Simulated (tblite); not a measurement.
**CHFNOSn: frequency calculation**

- system: CHFNOSn, multiplicity 2
- method: GFN2-xTB, U-SCC (tblite 0.8.0)

The geometry was optimised with GFN2-xTB.

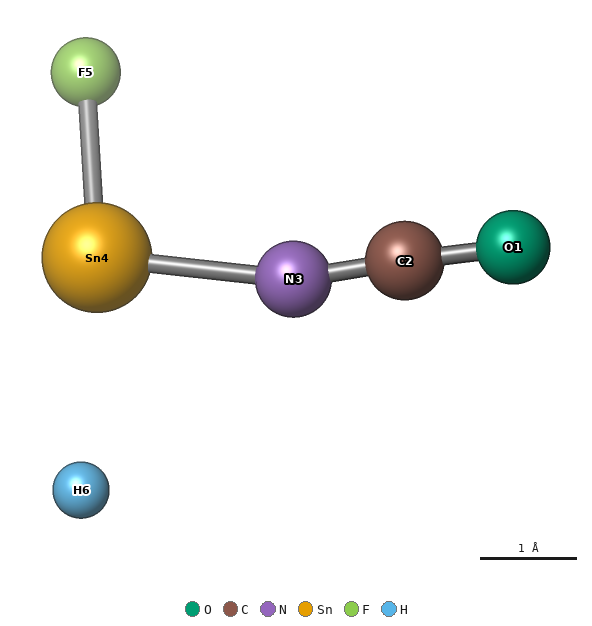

*The structure as given in the input (ball-and-stick view, seen at a tilt; atoms are numbered from 1 in the order of the input). Sticks mark near contacts.*

Input (calc.py):
```python
"""GFN2-xTB harmonic vibrations"""
import json
import numpy as np
from tblite.interface import Calculator
from tblite.interface import symbols_to_numbers
from ase.data import atomic_masses

symbols = list(map(str, np.loadtxt("start.xyz", skiprows=2, usecols=0, dtype=str, ndmin=1)))
numbers = np.array(symbols_to_numbers(symbols))
positions = np.loadtxt("start.xyz", skiprows=2, usecols=(1, 2, 3), ndmin=2) / 0.5291772

tb = Calculator("GFN2-xTB", numbers, positions, charge=0, uhf=1)
tb.set("verbosity", 0)
tb.set("accuracy", 0.01)
tb.add("spin-polarization", 1.0)
result = tb.singlepoint()
h = 0.005  # bohr
n = positions.size
H, D = np.zeros((n, n)), np.zeros((n, 3))
for a in range(n):
    g, d = [], []
    for sign in (1, -1):
        x = positions.ravel().copy()
        x[a] += sign * h
        tb.update(x.reshape(-1, 3))
        y = tb.singlepoint()
        g.append(y.get('gradient').ravel())
        d.append(y.get('dipole'))
    H[a], D[a] = (g[0] - g[1]) / (2 * h), (d[0] - d[1]) / (2 * h)
mass = np.repeat(atomic_masses[numbers], 3)
H = (H + H.T) / 2 / np.sqrt(np.outer(mass, mass))
# project out translations and rotations
com = positions - atomic_masses[numbers] @ positions / atomic_masses[numbers].sum()
T = [np.tile(v, len(numbers)) for v in np.eye(3)] + [np.cross(com, v).ravel() for v in np.eye(3)]
U, sv, _ = np.linalg.svd((np.array(T) * np.sqrt(mass)).T)
Q = U[:, (sv > 1e-3 * sv.max()).sum():]
w, V = np.linalg.eigh(Q.T @ H @ Q)
freq = np.sign(w) * np.sqrt(np.abs(w)) * 5140.487
inten = (((Q @ V).T / np.sqrt(mass)) @ D) ** 2
inten = inten.sum(axis=1) * 974.88
print(f"E = {result.get('energy'):.8f} Eh, max gradient {np.abs(result.get('gradient')).max():.2e} Eh/bohr")
print("mode   frequency/cm^-1   IR/(km/mol)")
for i, (v, s) in enumerate(zip(freq, inten), 1):
    print(f"{i:4d} {v:14.2f} {s:14.3f}")
zpe = freq[freq > 0].sum() / 2 / 219474.63
print(f"imaginary modes: {(freq < -10).sum()}, zero-point energy {zpe:.6f} Eh = {zpe * 627.5095:.4f} kcal/mol")
out = {k: np.asarray(result.get(k)).tolist() for k in ("energy", "gradient", "charges", "dipole", "orbital-energies", "orbital-occupations")}
out.update(symbols=symbols, positions=(positions * 0.529177210903).tolist(), frequencies=freq.tolist(), intensities=inten.tolist(), zpe=zpe)
json.dump(out, open("results.json", "w"))
```

File start.xyz:
```
6

O      1.092963    -2.537702    -0.764898
C      0.688628    -1.519502    -0.390770
N      0.273915    -0.487218     0.044849
Sn    -0.443590     1.492597     0.250537
F     -0.753449     2.113803    -1.743987
H     -0.858468     0.938012     2.604268
```

Launched with:
```bash
python calc.py
```

Log:
```
E = -16.52588693 Eh, max gradient 2.14e-05 Eh/bohr
mode   frequency/cm^-1   IR/(km/mol)
   1          39.69         12.085
   2          54.99          3.870
   3          88.60          8.570
   4         115.36         15.140
   5         123.54          4.022
   6         283.96         90.326
   7         354.98         29.128
   8         532.87         96.148
   9         534.80         69.284
  10         577.38         94.001
  11        1426.10         11.512
  12        2447.75       1796.118
imaginary modes: 0, zero-point energy 0.014990 Eh = 9.4066 kcal/mol
```

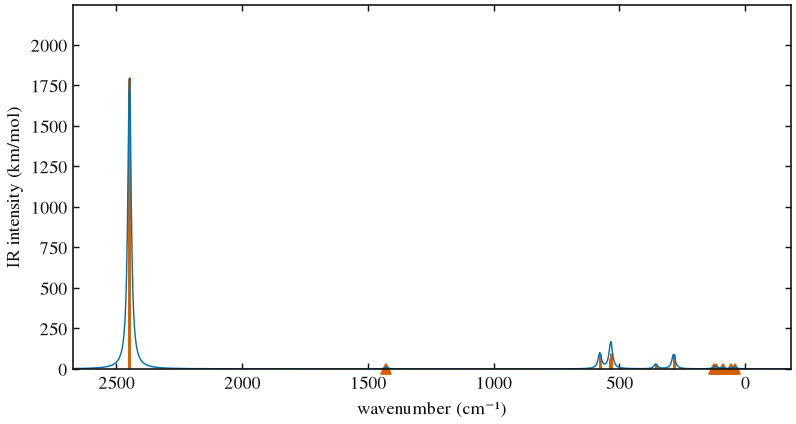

*Harmonic infrared spectrum, unscaled: sticks (degenerate modes added up, dark ones marked on the axis) with a Lorentzian envelope of 16 cm⁻¹ full width, scaled to the tallest stick.*

12 modes from 40 to 2448 cm⁻¹, none imaginary. The strongest line is at 2448 cm⁻¹ (1796 km/mol). All modes, in cm⁻¹ (km/mol): 40 (12.1), 55 (3.9), 89 (8.6), 115 (15.1), 124 (4.0), 284 (90), 355 (29), 533 (96), 535 (69), 577 (94), 1426 (11.5), 2448 (1796).

Key numbers:

- outcome: converged
- total energy: −16.525887 hartree
- basis functions: 26
- largest force: 0.001 eV/Å
- zero-point energy: 0.014990 hartree
- dipole moment: 6.48 D
- wavenumbers, lowest and highest: 40 and 2448 cm⁻¹
- hardware: 1 thread of Intel Xeon @ 2.70GHz, 189 GiB of memory available, shared host
- wall time: 0.53 s
- peak memory: 0.067 GiB
